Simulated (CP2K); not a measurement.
# Si3H6 (SMILES [SiH2]1[SiH2][SiH2]1) at PM6

Aim: the energy difference between two shapes of Si3H6 at PM6, from 2 runs. 

The calculation is run with CP2K 2026.2.

4 further runs of the same task are left out: 1 that didn't finish, 3 set aside as unsound or not needed.

## (1) Starting point

The species is Si3H6 (9 atoms), meant as a singlet with charge 0. As SMILES, `[SiH2]1[SiH2][SiH2]1`. The shape is that of a PBE0-D4/def2-TZVP optimisation.

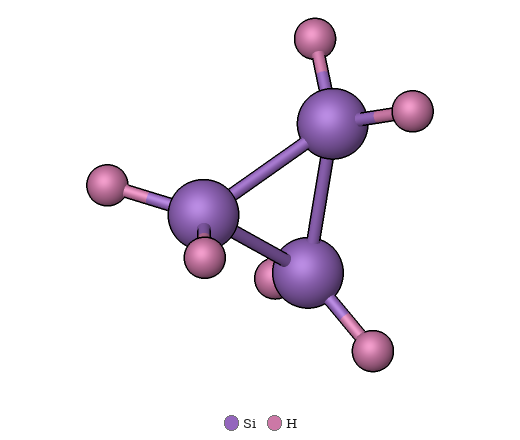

Viewed from a chosen angle; silicon purple, hydrogen pink.

## (2) A single-point energy at PM6

run.inp

```
&FORCE_EVAL
 METHOD QS
 &DFT
  &QS
   METHOD PM6
   EPS_DEFAULT 1.0E-10
   &SE
    &COULOMB
     CUTOFF [angstrom] 50
     RC_RANGE [angstrom] 0
    &END COULOMB
    &EXCHANGE
     CUTOFF [angstrom] 50
     RC_RANGE [angstrom] 0
    &END EXCHANGE
   &END SE
  &END QS
  &POISSON
   PERIODIC NONE
   POISSON_SOLVER ANALYTIC
  &END POISSON
  &SCF
   SCF_GUESS ATOMIC
   EPS_SCF 1.0E-06
   MAX_SCF 150
   ADDED_MOS 2
   &DIAGONALIZATION
    ALGORITHM STANDARD
   &END DIAGONALIZATION
   &MIXING
    METHOD DIRECT_P_MIXING
    ALPHA 0.4
   &END MIXING
  &END SCF
  &PRINT
   &MOMENTS
    PERIODIC F
    REFERENCE COM
    MAX_MOMENT 1
   &END MOMENTS
   &MO ON
    ENERGIES T
    OCCUPATION_NUMBERS T
    NDIGITS 6
    &EACH
     QS_SCF 0
    &END EACH
    ADD_LAST NUMERIC
   &END MO
   &HIRSHFELD OFF
   &END HIRSHFELD
  &END PRINT
 &END DFT
 &SUBSYS
  &CELL
   ABC 16.3 16.3 16.1
   PERIODIC NONE
  &END CELL
  &COORD
   SCALED T
   Si   0.44103681   0.48100920   0.43630124
   Si   0.57001227   0.54254908   0.43838199
   Si   0.53282822   0.45106442   0.54298447
   H    0.42434969   0.41708896   0.37289752
   H    0.36818405   0.53214417   0.45561801
   H    0.63181595   0.51613804   0.37623292
   H    0.57555215   0.63109509   0.45902174
   H    0.57198160   0.36890491   0.54463043
   H    0.51576074   0.48410736   0.62710248
  &END COORD
 &END SUBSYS
&END FORCE_EVAL

&GLOBAL
 PROJECT run
 RUN_TYPE ENERGY
 PRINT_LEVEL MEDIUM
&END GLOBAL
```

Started as:

```console
$ OMP_NUM_THREADS=1 cp2k.psmp run.inp > run.out
```

The log of the run (excerpt; [...] marks lines left out):

```text
CP2K| version string:                                       CP2K version 2026.2
[...]
 GLOBAL| Method name                                                        CP2K
[...]
 GLOBAL| Run type                                                         ENERGY
[...]
                             - Atoms:                                          9
[...]
                             - Spherical basis functions:                     33
[...]
 Number of electrons:                                                         18
[...]
     1 P_Mix/Diag. 0.40E+00    0.0     0.84165684        -7.0992341698 -7.10E+00
[...]
    16 DIIS/Diag.  0.64E-07    0.0     0.00000030       -10.9632265207 -3.78E-12
  *** SCF run converged in    16 steps ***
  Core-core repulsion energy [eV]:                            596.77418744481804
  Core Hamiltonian energy [eV]:                              -412.13876899551116
  Two-electron integral energy [eV]:                         -965.91996721931275
  Electronic energy [eV]:                                    -895.09875260516742
  Total energy [eV]:                                         -298.32456516034955
  Atomic reference energy [eV]:                               300.42339343876245
  Heat of formation [kcal/mol]:                                48.40013374001661
[...]
 SE_DIPOLE| Moment [Debye]         -0.00021541       0.00059105       0.00039721
 SE_DIPOLE| Derivative [a.u.]       0.00000000       0.00000000       0.00000000
 ENERGY| Total FORCE_EVAL ( QS ) energy [hartree]            -10.963226520670737
[...]
```

Wall time 0.2 s (1 thread of Arm Neoverse V2, shared host).

## (3) The distorted shape

calc.inp

```
&GLOBAL
 PROJECT calc
 RUN_TYPE ENERGY
 PRINT_LEVEL MEDIUM
&END GLOBAL

&FORCE_EVAL
 METHOD QS
 &DFT
  CHARGE 0
  MULTIPLICITY 1
  &QS
   METHOD PM6
   EPS_DEFAULT 1.0E-10
   &SE
    &COULOMB
     CUTOFF [angstrom] 50
     RC_RANGE [angstrom] 0
    &END COULOMB
    &EXCHANGE
     CUTOFF [angstrom] 50
     RC_RANGE [angstrom] 0
    &END EXCHANGE
   &END SE
  &END QS
  &POISSON
   PERIODIC NONE
   POISSON_SOLVER ANALYTIC
  &END POISSON
  # self-consistent field
  &SCF
   SCF_GUESS ATOMIC
   EPS_SCF 1.0E-06
   MAX_SCF 150
   ADDED_MOS 2
   &DIAGONALIZATION
    ALGORITHM STANDARD
   &END DIAGONALIZATION
   &MIXING
    METHOD DIRECT_P_MIXING
    ALPHA 0.4
   &END MIXING
  &END SCF
  # extra output
  &PRINT
   &MOMENTS
    PERIODIC F
    REFERENCE COM
    MAX_MOMENT 1
   &END MOMENTS
   &MO ON
    ENERGIES T
    OCCUPATION_NUMBERS T
    NDIGITS 6
    &EACH
     QS_SCF 0
    &END EACH
    ADD_LAST NUMERIC
   &END MO
   &HIRSHFELD OFF
   &END HIRSHFELD
  &END PRINT
 &END DFT
 &SUBSYS
  # box in angstrom
  &CELL
   ABC [angstrom] 16.2 16.2 16.2
   PERIODIC NONE
  &END CELL
  &COORD
   SCALED T
   Si   0.43854654   0.47922077   0.44325410
   Si   0.57632130   0.54112059   0.44329849
   Si   0.53640549   0.44927071   0.55009898
   H    0.42468136   0.41787157   0.37140423
   H    0.36932204   0.53386910   0.46019651
   H    0.63067796   0.51202873   0.37939701
   H    0.57536994   0.63035843   0.46679775
   H    0.57237302   0.36964157   0.55111466
   H    0.51738660   0.48293867   0.62859577
  &END COORD
 &END SUBSYS
&END FORCE_EVAL
```

Started as:

```console
$ OMP_NUM_THREADS=1 cp2k.psmp calc.inp > calc.out
```

The log of the run (excerpt; [...] marks lines left out):

```text
CP2K| version string:                                       CP2K version 2026.2
[...]
 GLOBAL| Method name                                                        CP2K
[...]
 GLOBAL| Run type                                                         ENERGY
[...]
                             - Atoms:                                          9
[...]
                             - Spherical basis functions:                     33
[...]
 Number of electrons:                                                         18
[...]
     1 P_Mix/Diag. 0.40E+00    0.0     0.83560841        -7.0803218203 -7.08E+00
[...]
    18 DIIS/Diag.  0.15E-06    0.0     0.00000027       -10.9415008890 -4.81E-12
  *** SCF run converged in    18 steps ***
  Core-core repulsion energy [eV]:                            594.75982207392167
  Core Hamiltonian energy [eV]:                              -412.06273981095541
  Two-electron integral energy [eV]:                         -960.86092584168716
  Electronic energy [eV]:                                    -892.49320273179887
  Total energy [eV]:                                         -297.73338065787726
  Atomic reference energy [eV]:                               300.42339343876245
  Heat of formation [kcal/mol]:                                62.03317331689934
[...]
 SE_DIPOLE| Moment [Debye]         -0.33739123       0.10214519      -0.32887963
 SE_DIPOLE| Derivative [a.u.]       0.00000000       0.00000000       0.00000000
 ENERGY| Total FORCE_EVAL ( QS ) energy [hartree]            -10.941500889016401
[...]
```

It took 0.22 s on 1 thread of Arm Neoverse V2, shared host.

## (4) Outcome

At PM6:

| quantity | value |
| --- | --- |
| first shape: total energy | -10.96323 Eh |
| first shape: dipole moment | 0.00 D |
| first shape: HOMO energy | -8.28 eV |
| first shape: LUMO energy | -0.86 eV |
| first shape: HOMO–LUMO gap | 7.42 eV |
| first shape: heat of formation | 48.4 kcal/mol |
| distorted shape: total energy | -10.94150 Eh |
| distorted shape: dipole moment | 0.48 D |
| distorted shape: HOMO energy | -7.94 eV |
| distorted shape: LUMO energy | -0.89 eV |
| distorted shape: HOMO–LUMO gap | 7.05 eV |
| distorted shape: heat of formation | 62.0 kcal/mol |
| energy change with the atoms displaced | 0.591 eV |

**Reading.** With the atoms displaced the energy rises by 0.59 eV (57.0 kJ/mol). The first shape isn't relaxed at this level, so the change isn't measured from a minimum.
